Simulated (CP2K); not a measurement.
**BHSF2 (SMILES FB(F)S): PM6**

Aim: the vertical ionisation energy of BHSF2 at PM6, from 2 runs. Input form: an ASE script.

The calculation is run with CP2K 2026.2.

1 further run of the same task is left out (it didn't finish).

## (1) The system as given

BHSF2 has 5 atoms, charge 0, and is taken as a singlet. As SMILES, `FB(F)S`. The coordinates come from a GFN2-xTB relaxation.

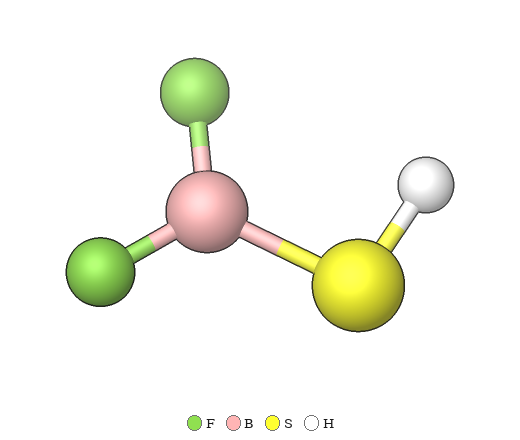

The structure, seen from a chosen angle (fluorine green, boron pink, sulfur yellow, hydrogen white).

## (2) Energy and forces at PM6

cp2k_ase.py reads:

```python
import numpy as np
from ase import Atoms
from ase.calculators.cp2k import CP2K

atoms = Atoms(['F', 'B', 'F', 'S', 'H'],
              positions=[(0.499310, -1.723240, 0.152020),
                         (0.060690, -0.486410, 0.205890),
                         (-0.580110, -0.151620, 1.309730),
                         (0.322370, 0.671210, -1.124190),
                         (-0.302260, 1.690060, -0.543450)])
atoms.set_cell([13.1, 15.4, 14.4])
atoms.center()
template = """
&FORCE_EVAL
    METHOD QUICKSTEP
    &DFT
        ! Quickstep
        &QS
            METHOD PM6
            EPS_DEFAULT 1.0E-10
            &SE
                &COULOMB
                    CUTOFF [angstrom] 50
                    RC_RANGE [angstrom] 0
                &END COULOMB
                &EXCHANGE
                    CUTOFF [angstrom] 50
                    RC_RANGE [angstrom] 0
                &END EXCHANGE
            &END SE
        &END QS
        ! no periodic images
        &POISSON
            PERIODIC NONE
            POISSON_SOLVER ANALYTIC
        &END POISSON
        ! self-consistent field
        &SCF
            SCF_GUESS ATOMIC
            EPS_SCF 1.0E-06
            MAX_SCF 150
            ADDED_MOS 8
            &DIAGONALIZATION
                ALGORITHM STANDARD
            &END DIAGONALIZATION
            &MIXING
                METHOD DIRECT_P_MIXING
                ALPHA 0.4
            &END MIXING
        &END SCF
        ! extra output
        &PRINT
            &MOMENTS
                PERIODIC F
                REFERENCE COM
                MAX_MOMENT 1
            &END MOMENTS
            &MO ON
                ENERGIES T
                OCCUPATION_NUMBERS T
                NDIGITS 6
                &EACH
                    QS_SCF 0
                &END EACH
                ADD_LAST NUMERIC
            &END MO
            &HIRSHFELD OFF
            &END HIRSHFELD
        &END PRINT
    &END DFT
    ! atoms, cell and kinds
    &SUBSYS
    &END SUBSYS
&END FORCE_EVAL
"""
cp2k = CP2K(command="cp2k.psmp -s", label="calc", inp=template, basis_set=None, basis_set_file=None, potential_file=None, pseudo_potential=None, xc=None, cutoff=None, max_scf=None, charge=None, uks=False,
            force_eval_method=None, print_level="LOW", poisson_solver=None, stress_tensor=False)
atoms.calc = cp2k
e = atoms.get_potential_energy()
f = atoms.get_forces()
print(f"energy = {e:.6f} eV")
print("forces (eV/angstrom):")
for s, v in zip(atoms.get_chemical_symbols(), f):
    print(f"{s:2s} {v[0]:10.5f} {v[1]:10.5f} {v[2]:10.5f}")
```

Launch:

```bash
OMP_NUM_THREADS=1 python cp2k_ase.py
```

What it wrote:

```text
energy = -1189.934513 eV
forces (eV/angstrom):
F    -0.02079   -0.09292    0.09562
B     0.04252    0.01002   -0.05642
F    -0.01565   -0.15515    0.12381
S     0.29828   -0.43055   -0.33074
H    -0.30436    0.66860    0.16774
```

calc.out:

```text
CP2K| version string:                                       CP2K version 2026.2
 CP2K| Input file name                                                  calc.inp

[... 19 lines left out ...]
 *** WARNING in qs_kind_types.F:2264 :: Information provided in the input ***
[... 5 lines left out ...]
 *** WARNING in qs_kind_types.F:2264 :: Information provided in the input ***
[... 77 lines left out ...]
  *** SCF run converged in    19 steps ***
[... 9 lines left out ...]
  Heat of formation [kcal/mol]:                              -194.42686902425748
[... 14 lines left out ...]
 SE_DIPOLE| Moment [a.u.]           0.12110536      -0.52725846       0.12298054
[... 1 line left out ...]
 SE_DIPOLE| Derivative [a.u.]       0.00000000       0.00000000       0.00000000
[... 27 lines left out ...]
 -------------------------------------------------------------------------------
```

Wall time 1.4 s (1 thread of Intel Xeon 6975P-C (Granite Rapids), shared host); peak memory 0.19 GiB.

## (3) The doublet cation, same level

run.py reads:

```python
import numpy as np
from ase import Atoms
from ase.calculators.cp2k import CP2K

atoms = Atoms(['F', 'B', 'F', 'S', 'H'],
              positions=[(0.499310, -1.723240, 0.152020),
                         (0.060690, -0.486410, 0.205890),
                         (-0.580110, -0.151620, 1.309730),
                         (0.322370, 0.671210, -1.124190),
                         (-0.302260, 1.690060, -0.543450)])
atoms.set_cell([13.1, 15.4, 14.4])
atoms.center()
inp = """
&FORCE_EVAL
  METHOD Quickstep
  &DFT
    CHARGE 1
    MULTIPLICITY 2
    UNRESTRICTED_KOHN_SHAM T
    # Quickstep
    &QS
      METHOD PM6
      EPS_DEFAULT 1.0E-10
      &SE
        &COULOMB
          CUTOFF [angstrom] 50
          RC_RANGE [angstrom] 0
        &END COULOMB
        &EXCHANGE
          CUTOFF [angstrom] 50
          RC_RANGE [angstrom] 0
        &END EXCHANGE
      &END SE
    &END QS
    # cluster boundary conditions
    &POISSON
      PERIODIC NONE
      POISSON_SOLVER ANALYTIC
    &END POISSON
    &SCF
      SCF_GUESS ATOMIC
      EPS_SCF 1.0E-06
      MAX_SCF 80
      &DIAGONALIZATION
        ALGORITHM STANDARD
      &END DIAGONALIZATION
      &MIXING
        METHOD DIRECT_P_MIXING
        ALPHA 0.4
      &END MIXING
    &END SCF
    &PRINT
      &MOMENTS
        PERIODIC F
        REFERENCE COM
        MAX_MOMENT 1
      &END MOMENTS
      &MO ON
        ENERGIES T
        OCCUPATION_NUMBERS T
        NDIGITS 6
        &EACH
          QS_SCF 0
        &END EACH
        ADD_LAST NUMERIC
      &END MO
      &HIRSHFELD OFF
      &END HIRSHFELD
    &END PRINT
  &END DFT
  &SUBSYS
  &END SUBSYS
&END FORCE_EVAL
"""
calculator = CP2K(command="cp2k.psmp -s", label="gas", inp=inp, basis_set=None, basis_set_file=None, potential_file=None, pseudo_potential=None, xc=None, cutoff=None, max_scf=None, charge=None, uks=False,
            force_eval_method=None, print_level="LOW", poisson_solver=None, stress_tensor=False)
atoms.calc = calculator
e = atoms.get_potential_energy()
f = atoms.get_forces()
print(f"energy = {e:.6f} eV")
print("forces (eV/angstrom):")
for s, v in zip(atoms.get_chemical_symbols(), f):
    print(f"{s:2s} {v[0]:10.5f} {v[1]:10.5f} {v[2]:10.5f}")
```

Launch:

```bash
OMP_NUM_THREADS=1 python run.py
```

What it wrote:

```text
energy = -1180.021712 eV
forces (eV/angstrom):
F    -0.16052    0.71440   -0.17324
B    -0.39785   -2.11917    2.30986
F     0.34850   -0.05552   -0.69719
S     0.42807    0.82759   -1.45003
H    -0.21820    0.63271    0.01060
```

gas.out:

```text
CP2K| version string:                                       CP2K version 2026.2
 CP2K| Input file name                                                   gas.inp

[... 19 lines left out ...]
 *** WARNING in qs_kind_types.F:2264 :: Information provided in the input ***
[... 5 lines left out ...]
 *** WARNING in qs_kind_types.F:2264 :: Information provided in the input ***
[... 100 lines left out ...]
  *** SCF run converged in    35 steps ***
[... 9 lines left out ...]
  Heat of formation [kcal/mol]:                                34.16776983517755
[... 24 lines left out ...]
 SE_DIPOLE| Moment [a.u.]          -0.19058912      -1.77825557       1.62797771
[... 1 line left out ...]
 SE_DIPOLE| Derivative [a.u.]       0.00000000       0.00000000       0.00000000
[... 27 lines left out ...]
 -------------------------------------------------------------------------------
```

Run time: 1.4 s. Hardware: 1 thread of Intel Xeon 6975P-C (Granite Rapids), shared host; peak memory 0.19 GiB.

## (4) What came out

At PM6:

```
                                          quantity            value
                       singlet BHSF2: total energy     -43.72929 Eh
                      singlet BHSF2: dipole moment           1.41 D
                        singlet BHSF2: HOMO energy        -10.16 eV
                        singlet BHSF2: LUMO energy         -0.63 eV
                      singlet BHSF2: HOMO–LUMO gap          9.53 eV
                  singlet BHSF2: heat of formation  -194.4 kcal/mol
                      doublet cation: total energy     -43.36500 Eh
doublet cation: HOMO energy (highest over α and β)        -17.00 eV
                 doublet cation: heat of formation    34.2 kcal/mol
vertical ionisation energy (to the doublet cation)         9.913 eV
```

What this shows: Removing an electron at fixed nuclei costs 9.91 eV (956 kJ/mol).
